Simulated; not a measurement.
# 6 H2O + 1 CO2 in a periodic box: molecular dynamics

The plan is to see how the packed molecules move, order and perhaps react. The start is relaxed first. Runs: 300 steps of 0.5 fs under a Langevin thermostat at 1000 K; 400 steps of 0.5 fs at constant energy, with velocities drawn for 1000 K. The molecules were packed at random to 1.141 g/cm³.

Method: DFT PBE, plane waves, PAW, scalar-relativistic, no spin polarisation.

**1. The starting structure**

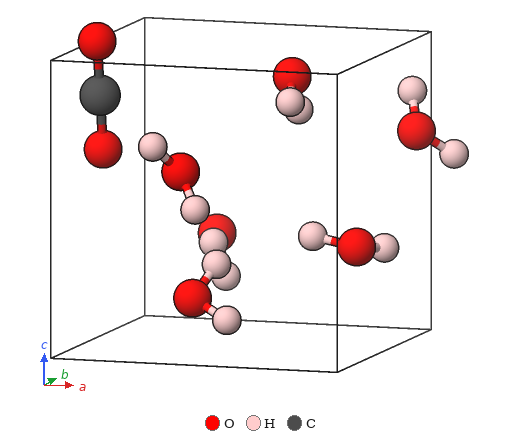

The starting structure, seen slightly off an axis (oxygen red, hydrogen pink, carbon dark grey). Each atom of the cell is drawn once.

Structure file:

```xyz
21
Lattice="6.0496 0.0000 0.0000 0.0000 6.0496 0.0000 0.0000 0.0000 6.0496" Properties=species:S:1:pos:R:3 pbc="T T T"
O     2.2325    1.8304    0.9313
H     3.0665    1.4943    0.5713
H     2.5054    2.5405    1.5308
O     5.8223    5.3101    3.9976
H     5.5420    5.8943    4.7175
H     6.4387    5.8516    3.4829
O     1.6795    5.0952    1.7612
H     1.7642    5.4036    0.8469
H     1.9117    4.1561    1.7142
O     5.1965    3.3650    1.8894
H     4.2448    3.4382    2.0539
H     5.4821    4.2806    1.7547
O     3.8264    3.3885    5.2858
H     3.7674    3.9837    4.5240
H     4.0646    2.5337    4.8974
O     2.1533    1.3049    3.5693
H     1.7865    0.6267    4.1554
H     2.6255    0.7987    2.8919
C     0.2981    1.7711    4.9694
O     0.3325    1.4739    6.1094
O     0.2636    2.0683    3.8293
```

**2. Preparing the start**

The input, input.yaml:

```yaml
accuracy: low
crystal:
  lattice:
    - [6.049589, 0.0, 0.0]
    - [0.0, 6.049589, 0.0]
    - [0.0, 0.0, 6.049589]
  atoms:
    - { symbol: O, position: [0.3690349, 0.3025717, 0.1539442] }
    - { symbol: H, position: [0.5068918, 0.2470055, 0.0944358] }
    - { symbol: H, position: [0.4141425, 0.4199492, 0.2530462] }
    - { symbol: O, position: [0.9624217, 0.877768, 0.6608065] }
    - { symbol: H, position: [0.9161019, 0.9743357, 0.7798129] }
    - { symbol: H, position: [1.0643193, 0.9672765, 0.5757273] }
    - { symbol: O, position: [0.2776246, 0.8422444, 0.2911252] }
    - { symbol: H, position: [0.291622, 0.8932149, 0.1399979] }
    - { symbol: H, position: [0.3160014, 0.687002, 0.2833544] }
    - { symbol: O, position: [0.8589881, 0.5562303, 0.3123234] }
    - { symbol: H, position: [0.7016738, 0.568331, 0.3395111] }
    - { symbol: H, position: [0.9062005, 0.7075852, 0.290051] }
    - { symbol: O, position: [0.6325135, 0.5601182, 0.8737453] }
    - { symbol: H, position: [0.6227598, 0.6585067, 0.747817] }
    - { symbol: H, position: [0.6718734, 0.4188274, 0.8095495] }
    - { symbol: O, position: [0.3559407, 0.2157001, 0.5899994] }
    - { symbol: H, position: [0.29531, 0.1035915, 0.686896] }
    - { symbol: H, position: [0.4339969, 0.1320196, 0.4780253] }
    - { symbol: C, position: [0.0492695, 0.2927632, 0.8214409] }
    - { symbol: O, position: [0.0549619, 0.2436314, 1.009891] }
    - { symbol: O, position: [0.043577, 0.341895, 0.6329907] }
basis:
  ecutwfc: 420.0
kpoints:
  mp_grid: { grid: [1, 1, 1] }
hamiltonian:
  xc: pbe
scf:
  occupations: { method: fermi_dirac, width: 0.05 }
  lower_state_search: "off"
relax:
  f_tol: 0.3
  max_steps: 15
  adjacent_minimum: "off"
```

Started as:

```sh
dft run input.yaml --threads 1 --pin off --max-ram 3072MiB --backend cpu --events-out ev --progress --plain --runs-dir out
```

Output (excerpt; [...] marks lines left out):

```text
Warning: RAYON_NUM_THREADS=1 ignored (pool sized by the plan → 1); use --threads N
[...]
Pseudopotentials: kind: paw
Pseudopotential: O, paw, valence charge 6, recommended cutoff 420 eV (normal), O.paw
Pseudopotential: H, paw, valence charge 1, recommended cutoff 420 eV (normal), H.paw
Pseudopotential: C, paw, valence charge 4, recommended cutoff 420 eV (normal), C.paw
Functional definition: PBE
[...]
Crystal: 21 atoms, lattice volume = 221.400 Å³
Basis set: ecut = 420 eV, 4385 PW (Γ), exchange–correlation on 90×90×90 points (8 copies of the dense FFT grid, shifted against one another)
Bands: 53, of which v1, the nominal top of the filled ones, is band 32 counted from 1 (31 counted from 0)
Symmetry: 1 space group operations
Space group: P1 (ITA 1), of the structure as read, at distance tolerance 6.0e-5 Å
k-points: 1
[...]
SCF iter   1: F=—  HF=-4977.424823 eV  |F-HF|=—  |Δ(HF+E_count)|=         —  Δρ=6.36e-3  dr2=9.72e-2  ethr=1.77e-3  ⟨swp⟩=6.0  Hψ=241  notcnv=0  defer=2
[...]
relax step   1: F+E_penalty+E_count = -4977.38391484 eV  Δ(F+E_penalty+E_count) = +0.000e0 eV  max|allowed force component| = 3.206e0 eV/Å  Δτ_max = 0.0000 Å  (7 SCF iters, dr2 threshold 1.00e-4 eV, accepted)
[...]
relax step   3: F+E_penalty+E_count = -4979.49339309 eV  Δ(F+E_penalty+E_count) = -6.113e-1 eV  max|allowed force component| = 1.078e0 eV/Å  Δτ_max = 0.2000 Å  (7 SCF iters, dr2 threshold 9.41e-5 eV, accepted)
[...]
relax step   4: F+E_penalty+E_count = -4980.00999384 eV  Δ(F+E_penalty+E_count) = -5.166e-1 eV  max|allowed force component| = 1.573e0 eV/Å  Δτ_max = 0.1913 Å  (7 SCF iters, dr2 threshold 1.00e-4 eV, accepted)
[...]
```

**3. The output, continued: start relaxed**

The log, continued:

```text
relax step   5: F+E_penalty+E_count = -4980.52063656 eV  Δ(F+E_penalty+E_count) = -5.106e-1 eV  max|allowed force component| = 1.203e0 eV/Å  Δτ_max = 0.1941 Å  (6 SCF iters, dr2 threshold 1.00e-4 eV, accepted)
preconditioner: auto → Resta (q_TF=auto, 2.218 Å⁻¹)  ε∞=2.3  [insulator: Δε(μ)=4.023 eV  Ē_g=17.312 eV  σ=0.050 eV  W_gap=1.00  n_scr=32 (ndim 8)  ℏωp=20.0 eV  f_vac=0.229  D(μ)=0.00/eV (n_scr^D=0)  ε∞_Penn≈2.3]
relax step   6: F+E_penalty+E_count = -4980.92567841 eV  Δ(F+E_penalty+E_count) = -4.050e-1 eV  max|allowed force component| = 9.190e-1 eV/Å  Δτ_max = 0.1924 Å  (7 SCF iters, dr2 threshold 1.00e-4 eV, accepted)
preconditioner: auto → Resta (q_TF=auto, 2.218 Å⁻¹)  ε∞=2.3  [insulator: Δε(μ)=4.216 eV  Ē_g=17.377 eV  σ=0.050 eV  W_gap=1.00  n_scr=32 (ndim 8)  ℏωp=20.0 eV  f_vac=0.229  D(μ)=0.00/eV (n_scr^D=0)  ε∞_Penn≈2.3]
relax step   7: F+E_penalty+E_count = -4981.18092864 eV  Δ(F+E_penalty+E_count) = -2.553e-1 eV  max|allowed force component| = 6.866e-1 eV/Å  Δτ_max = 0.2000 Å  (7 SCF iters, dr2 threshold 1.00e-4 eV, accepted)
preconditioner: auto → Resta (q_TF=auto, 2.218 Å⁻¹)  ε∞=2.3  [insulator: Δε(μ)=4.193 eV  Ē_g=17.274 eV  σ=0.050 eV  W_gap=1.00  n_scr=32 (ndim 8)  ℏωp=20.0 eV  f_vac=0.227  D(μ)=0.00/eV (n_scr^D=0)  ε∞_Penn≈2.3]
relax step   8: F+E_penalty+E_count = -4981.30382066 eV  Δ(F+E_penalty+E_count) = -1.229e-1 eV  max|allowed force component| = 2.455e0 eV/Å  Δτ_max = 0.1907 Å  (7 SCF iters, dr2 threshold 1.00e-4 eV, accepted)
preconditioner: auto → Resta (q_TF=auto, 2.218 Å⁻¹)  ε∞=2.3  [insulator: Δε(μ)=4.160 eV  Ē_g=17.322 eV  σ=0.050 eV  W_gap=1.00  n_scr=32 (ndim 8)  ℏωp=20.0 eV  f_vac=0.228  D(μ)=0.00/eV (n_scr^D=0)  ε∞_Penn≈2.3]
relax step   9: F+E_penalty+E_count = -4981.58090869 eV  Δ(F+E_penalty+E_count) = -2.771e-1 eV  max|allowed force component| = 1.164e0 eV/Å  Δτ_max = 0.1967 Å  (7 SCF iters, dr2 threshold 1.00e-4 eV, accepted)
preconditioner: auto → Resta (q_TF=auto, 2.218 Å⁻¹)  ε∞=2.3  [insulator: Δε(μ)=4.340 eV  Ē_g=17.436 eV  σ=0.050 eV  W_gap=1.00  n_scr=32 (ndim 8)  ℏωp=20.0 eV  f_vac=0.236  D(μ)=0.00/eV (n_scr^D=0)  ε∞_Penn≈2.3]
relax step  10: F+E_penalty+E_count = -4981.83107105 eV  Δ(F+E_penalty+E_count) = -2.502e-1 eV  max|allowed force component| = 8.010e-1 eV/Å  Δτ_max = 0.2000 Å  (7 SCF iters, dr2 threshold 1.00e-4 eV, accepted)
preconditioner: auto → Resta (q_TF=auto, 2.218 Å⁻¹)  ε∞=2.3  [insulator: Δε(μ)=4.449 eV  Ē_g=17.482 eV  σ=0.050 eV  W_gap=1.00  n_scr=32 (ndim 8)  ℏωp=20.0 eV  f_vac=0.240  D(μ)=0.00/eV (n_scr^D=0)  ε∞_Penn≈2.3]
relax step  11: F+E_penalty+E_count = -4981.99723705 eV  Δ(F+E_penalty+E_count) = -1.662e-1 eV  max|allowed force component| = 7.009e-1 eV/Å  Δτ_max = 0.1948 Å  (6 SCF iters, dr2 threshold 1.00e-4 eV, accepted)
preconditioner: auto → Resta (q_TF=auto, 2.218 Å⁻¹)  ε∞=2.3  [insulator: Δε(μ)=4.538 eV  Ē_g=17.532 eV  σ=0.050 eV  W_gap=1.00  n_scr=32 (ndim 8)  ℏωp=20.0 eV  f_vac=0.256  D(μ)=0.00/eV (n_scr^D=0)  ε∞_Penn≈2.3]
relax step  12: F+E_penalty+E_count = -4982.12605920 eV  Δ(F+E_penalty+E_count) = -1.288e-1 eV  max|allowed force component| = 6.976e-1 eV/Å  Δτ_max = 0.2000 Å  (7 SCF iters, dr2 threshold 1.00e-4 eV, accepted)
preconditioner: auto → Resta (q_TF=auto, 2.218 Å⁻¹)  ε∞=2.3  [insulator: Δε(μ)=4.572 eV  Ē_g=17.538 eV  σ=0.050 eV  W_gap=1.00  n_scr=32 (ndim 8)  ℏωp=20.0 eV  f_vac=0.257  D(μ)=0.00/eV (n_scr^D=0)  ε∞_Penn≈2.3]
relax step  13: F+E_penalty+E_count = -4982.22723370 eV  Δ(F+E_penalty+E_count) = -1.012e-1 eV  max|allowed force component| = 9.720e-1 eV/Å  Δτ_max = 0.1913 Å  (7 SCF iters, dr2 threshold 1.00e-4 eV, accepted)
preconditioner: auto → Resta (q_TF=auto, 2.218 Å⁻¹)  ε∞=2.3  [insulator: Δε(μ)=4.735 eV  Ē_g=17.639 eV  σ=0.050 eV  W_gap=1.00  n_scr=32 (ndim 8)  ℏωp=20.0 eV  f_vac=0.263  D(μ)=0.00/eV (n_scr^D=0)  ε∞_Penn≈2.3]
relax step  14: F+E_penalty+E_count = -4982.31187428 eV  Δ(F+E_penalty+E_count) = -8.464e-2 eV  max|allowed force component| = 2.519e-1 eV/Å  Δτ_max = 0.2000 Å  (7 SCF iters, dr2 threshold 1.00e-4 eV, accepted)
preconditioner: auto → Resta (q_TF=auto, 2.218 Å⁻¹)  ε∞=2.3  [insulator: Δε(μ)=4.699 eV  Ē_g=17.599 eV  σ=0.050 eV  W_gap=1.00  n_scr=32 (ndim 8)  ℏωp=20.0 eV  f_vac=0.257  D(μ)=0.00/eV (n_scr^D=0)  ε∞_Penn≈2.3]
relax step  15: F+E_penalty+E_count = -4982.31187681 eV  Δ(F+E_penalty+E_count) = -2.529e-6 eV  max|allowed force component| = 2.509e-1 eV/Å  Δτ_max = 0.0000 Å  (4 SCF iters, accepted)
Free energy (F): -4982.311877 eV
Harris-Foulkes:  -4982.311877 eV  (|F-HF|=5.28e-8)
Internal energy: -4982.311877 eV  (E = F + TS)
E sigma→0 (E₀):  -4982.311877 eV
Fermi energy:    0.111223 eV
--- Per-component energies (eV) ---
  E_band       = -616.016716
  E_kinetic    = 1651.631248
[...]
  E_local      = -4982.183502  (includes V_loc(G=0)·N_el)
  E_nonlocal   = 434.621526
  E_hartree    = 1762.328471
  E_xc         = -737.159527
  E_vxc        = -939.359139  (∫ρ·V_xc dr)
  E_paw        = -1374.465533  (= ΣΔE_a)
  E_vpaw       = -305.377311  (= ΣTr[D̂ρ^β])
  E_aug_tail   = 0.005465  (compensation charges beyond the density's cutoff)
  E_ewald      = -1737.090025
  E_smearing   = -0.000000  (= −TS)
  E_closure    = 0.000000  (closes the sum)
  Σ components = -4982.311877   (vs F -4982.311877, Δ=0.00e0)
--- Forces (eV/Å), atoms counted from 1 ---
  atom   1  O      0.06213318    -0.04632263    -0.03366742
  atom   2  H     -0.01599979     0.03054661    -0.06455156
  atom   3  H     -0.00066641     0.00078970     0.01022543
  atom   4  O      0.00664573     0.07046056    -0.25092051
  atom   5  H      0.04209208    -0.01982267     0.05945173
  atom   6  H     -0.10500690     0.00635960     0.14179468
  atom   7  O     -0.02898318     0.08019548     0.07222838
  atom   8  H      0.01667807    -0.02186031     0.01969837
  atom   9  H      0.00145037    -0.01511236     0.02693372
  atom  10  O     -0.03582971     0.06815975     0.01810332
  atom  11  H      0.10030679    -0.10141377     0.00990000
  atom  12  H     -0.04498530     0.02402198     0.00548046
  atom  13  O      0.05349292    -0.04403242    -0.04510949
  atom  14  H     -0.07335512    -0.09693204     0.03091188
  atom  15  H      0.03561001     0.07500851     0.05767125
  atom  16  O     -0.11945820    -0.05531115     0.07050973
  atom  17  H      0.10369442     0.04006530    -0.14675274
  atom  18  H      0.04256873     0.01856647     0.01785422
  atom  19  C     -0.02168810    -0.07218885     0.00322899
  atom  20  O      0.03034806     0.12273977    -0.12424613
  atom  21  O     -0.04905417    -0.06395338     0.12131217
  max |Σ_I F_I| component: 5.65e-5 eV/Å
--- Relaxed structure (15 steps of the walk, 15 accepted, 0 SCFs on fresh bases) ---
  F+E_penalty+E_count = -4982.31187681 eV   max|allowed force component| = 2.509e-1 eV/Å
  atoms:
    - { symbol: O, position: [0.39144688874658784, 0.4382359530634194, 0.1594403755260042] }
    - { symbol: H, position: [0.48323129085652233, 0.4801671927173717, 0.029404579271250803] }
    - { symbol: H, position: [0.49137420763009626, 0.36475043549833674, 0.2626575056234004] }
    - { symbol: O, position: [0.905190170150508, 0.8909492454967626, 0.6996589580817076] }
    - { symbol: H, position: [0.7927049563347155, 0.981840409753272, 0.6236925009425793] }
    - { symbol: H, position: [1.016344979576376, 0.8556147917294391, 0.5867731437958267] }
    - { symbol: O, position: [0.24269186198412637, 0.809422512018954, 0.340318982757106] }
    - { symbol: H, position: [0.17623410313621754, 0.8969231863983292, 0.22222121685326254] }
    - { symbol: H, position: [0.30654819330006666, 0.6722716089540981, 0.268754550512184] }
    - { symbol: O, position: [0.8197794809303159, 0.5656083491755616, 0.29114801213601504] }
    - { symbol: H, position: [0.7538692758371254, 0.7033461476351328, 0.24109912037434741] }
    - { symbol: H, position: [0.9686961503455171, 0.6081761254642095, 0.3353426467704723] }
    - { symbol: O, position: [0.5928970877847414, 0.5777427986542211, 0.784489651178962] }
    - { symbol: H, position: [0.7210307997374255, 0.6790881683973933, 0.7630092227224726] }
    - { symbol: H, position: [0.5975572984100547, 0.48398994309609966, 0.6539060736293515] }
    - { symbol: O, position: [0.5181677710130494, 0.12012957794480203, 0.5391069061834246] }
    - { symbol: H, position: [0.43173067088801864, 0.14990353785627056, 0.671958225150754] }
    - { symbol: H, position: [0.4285711223634006, 0.0037525133824055485, 0.46473479765438547] }
    - { symbol: C, position: [0.03601569046690123, 0.2443098959734708, 0.9629689700523908] }
    - { symbol: O, position: [-0.012315840306613821, 0.13445679203914523, 1.115402813656359] }
    - { symbol: O, position: [0.08345904081484644, 0.3498883147513046, 0.808402747127743] }
```

Run time: 25 s. Hardware: 1 thread of Arm Neoverse V1, shared host; peak memory 0.33 GiB.

Step by step:

```
step  energy from step 1 (eV/cell)  largest force component (eV/Å)
   1                        0.0000                          3.2057
   2                       -1.4982                          1.2271
   3                       -2.1095                          1.0780
   4                       -2.6261                          1.5725
   5                       -3.1367                          1.2030
   6                       -3.5418                          0.9190
   7                       -3.7970                          0.6866
   8                       -3.9199                          2.4546
   9                       -4.1970                          1.1644
  10                       -4.4472                          0.8010
  11                       -4.6133                          0.7009
  12                       -4.7421                          0.6976
  13                       -4.8433                          0.9720
  14                       -4.9280                          0.2519
  15                       -4.9280                          0.2509
```

Step 1 is the start. Step 15 solves the same geometry again.

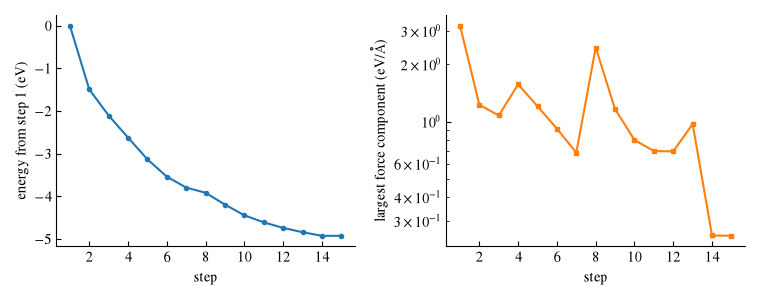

How energy and force went from step to step.

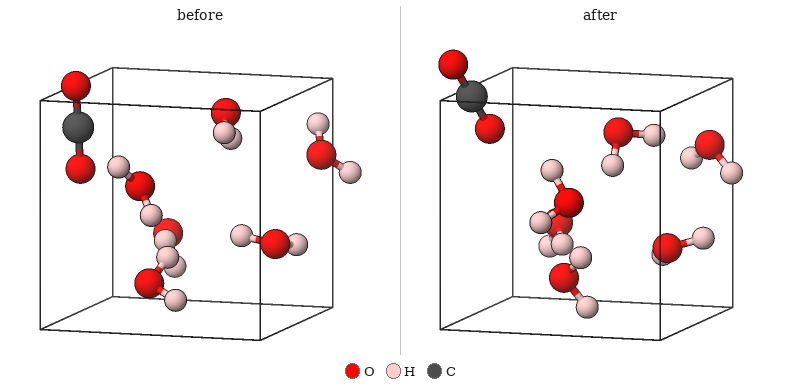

The structure before (left) and after (right), drawn at the same scale. Each atom of the cell is drawn once.

Largest move: H2, 1.47 Å.

**4. Run 1**

300 steps of 0.5 fs under a Langevin thermostat at 1000 K, from the relaxed start.

The input, input.yaml:

```yaml
accuracy: low
crystal:
  lattice:
    - [6.049589, 0.0, 0.0]
    - [0.0, 6.049589, 0.0]
    - [0.0, 0.0, 6.049589]
  atoms:
    - { symbol: O, position: [0.39144689, 0.43823595, 0.15944038] }
    - { symbol: H, position: [0.48323129, 0.48016719, 0.02940458] }
    - { symbol: H, position: [0.49137421, 0.36475044, 0.26265751] }
    - { symbol: O, position: [0.90519017, 0.89094925, 0.69965896] }
    - { symbol: H, position: [0.79270496, 0.98184041, 0.6236925] }
    - { symbol: H, position: [1.01634498, 0.85561479, 0.58677314] }
    - { symbol: O, position: [0.24269186, 0.80942251, 0.34031898] }
    - { symbol: H, position: [0.1762341, 0.89692319, 0.22222122] }
    - { symbol: H, position: [0.30654819, 0.67227161, 0.26875455] }
    - { symbol: O, position: [0.81977948, 0.56560835, 0.29114801] }
    - { symbol: H, position: [0.75386928, 0.70334615, 0.24109912] }
    - { symbol: H, position: [0.96869615, 0.60817613, 0.33534265] }
    - { symbol: O, position: [0.59289709, 0.5777428, 0.78448965] }
    - { symbol: H, position: [0.7210308, 0.67908817, 0.76300922] }
    - { symbol: H, position: [0.5975573, 0.48398994, 0.65390607] }
    - { symbol: O, position: [0.51816777, 0.12012958, 0.53910691] }
    - { symbol: H, position: [0.43173067, 0.14990354, 0.67195823] }
    - { symbol: H, position: [0.42857112, 0.00375251, 0.4647348] }
    - { symbol: C, position: [0.03601569, 0.2443099, 0.96296897] }
    - { symbol: O, position: [-0.01231584, 0.13445679, 1.11540281] }
    - { symbol: O, position: [0.08345904, 0.34988831, 0.80840275] }
basis:
  ecutwfc: 420.0
kpoints:
  mp_grid: { grid: [1, 1, 1] }
hamiltonian:
  xc: pbe
scf:
  occupations: { method: fermi_dirac, width: 0.05 }
  lower_state_search: "off"
md:
  timestep: 0.5
  n_steps: 300
  ensemble: nvt_langevin
  temperature: 1000.0
  initial_velocities: maxwell_boltzmann
  seed: 63084
  friction: 0.02
```

Started as:

```sh
dft run input.yaml --threads 1 --pin off --max-ram 3072MiB --backend cpu --events-out ev --progress --plain --runs-dir out
```

Output (excerpt; [...] marks lines left out):

```text
Warning: md: disabling space-group detection — thermal motion breaks the input geometry's symmetry, so no spatial operation reduces the k-mesh or symmetrises the density; time reversal is kept, so that k and −k are solved as one point where they differ and the mesh holds both, and exact [...]
Warning: RAYON_NUM_THREADS=1 ignored (pool sized by the plan → 1); use --threads N
[...]
Pseudopotentials: kind: paw
Pseudopotential: O, paw, valence charge 6, recommended cutoff 420 eV (normal), O.paw
Pseudopotential: H, paw, valence charge 1, recommended cutoff 420 eV (normal), H.paw
[...]
md step     3: t =     1.50 fs  T =   807.0 K  F+E_penalty+E_count = -4981.74801546 eV  E_kin = 2.190547 eV  (8 SCF iters)
[...]
md step     6: t =     3.00 fs  T =   619.1 K  F+E_penalty+E_count = -4981.24134983 eV  E_kin = 1.680615 eV  (7 SCF iters)
[...]
md step     9: t =     4.50 fs  T =   703.6 K  F+E_penalty+E_count = -4981.46993599 eV  E_kin = 1.909944 eV  (7 SCF iters)
[...]
md step    11: t =     5.50 fs  T =   685.3 K  F+E_penalty+E_count = -4981.36691374 eV  E_kin = 1.860207 eV  (7 SCF iters)
md step    12: t =     6.00 fs  T =   624.2 K  F+E_penalty+E_count = -4981.15952265 eV  E_kin = 1.694491 eV  (7 SCF iters)
```

**5. More of the same log: dynamics from the start**

Output, continued (excerpt; [...] marks lines left out):

```text
md step    13: t =     6.50 fs  T =   546.5 K  F+E_penalty+E_count = -4980.92117789 eV  E_kin = 1.483383 eV  (7 SCF iters)
[...]
md step    29: t =    14.50 fs  T =   810.4 K  F+E_penalty+E_count = -4981.13822118 eV  E_kin = 2.199794 eV  (7 SCF iters)
[...]
md step    45: t =    22.50 fs  T =   652.7 K  F+E_penalty+E_count = -4980.51777107 eV  E_kin = 1.771836 eV  (7 SCF iters)
[...]
  atom   3  H      0.78214074    -1.78862812     1.37822627
  atom   4  O      0.77065845    -0.70463013    -1.11332380
  atom   5  H     -1.16078898     0.95276063     0.98472517
  atom   6  H      0.00385950    -0.20124382     0.29144271
  atom   7  O     -4.19189534    -3.58107752    -1.61091976
  atom   8  H      3.34617157    -0.48032768     0.66296478
[...]
--- MD trajectory: 300 steps, t = 0.0 → 150.0 fs ---
  final state: T = 889.1 K   F+E_penalty+E_count = -4979.47893406 eV   E_kin = 2.413538 eV
```

Wall time 6.6 min (1 thread of Arm Neoverse V1, shared host); peak memory 0.33 GiB.

(Continued in part 2 of 3.)
